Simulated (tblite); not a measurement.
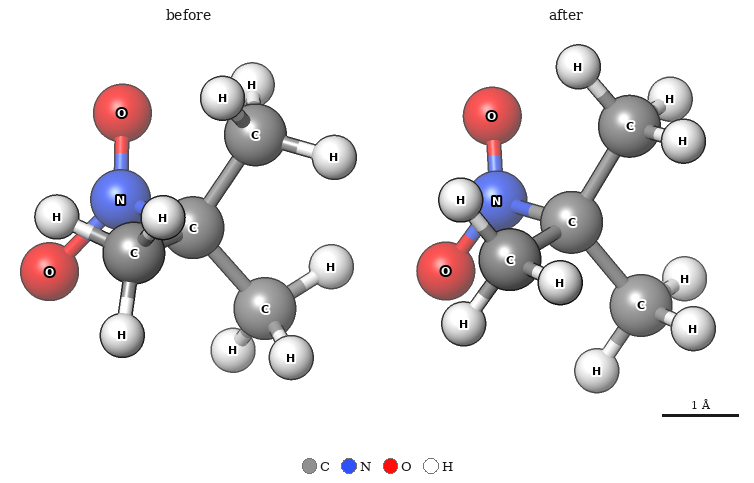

The structure of C4H9NO2 before (left) and after (right) a relaxation, at one scale.

A ball-and-stick model, seen at a tilt.

The calculation used GFN2-xTB geometry optimisation, gas phase in tblite 0.8.0. 

> What changed between the two?

An H atom moves most after the best rigid fit: 0.91 Å. By element the largest moves are H 0.91 Å, O 0.26 Å, C 0.12 Å, N 0.05 Å. Near-neighbour distances that change, for instance: N–O 1.401 → 1.208 Å, C–C 1.472 → 1.527 Å, N–O 1.253 → 1.205 Å, C–H 1.132 → 1.088 Å. Bond angles that change, for instance: C–C–H 105.1° → 110.7°, H–C–H 103.3° → 108.5°, C–C–N 111.3° → 106.4°. Among other motions, groups turn about C–C by about 40°, C–C by about 40°, C–C by about 35°. After 66 geometry steps the energy has fallen by 1.685 eV.
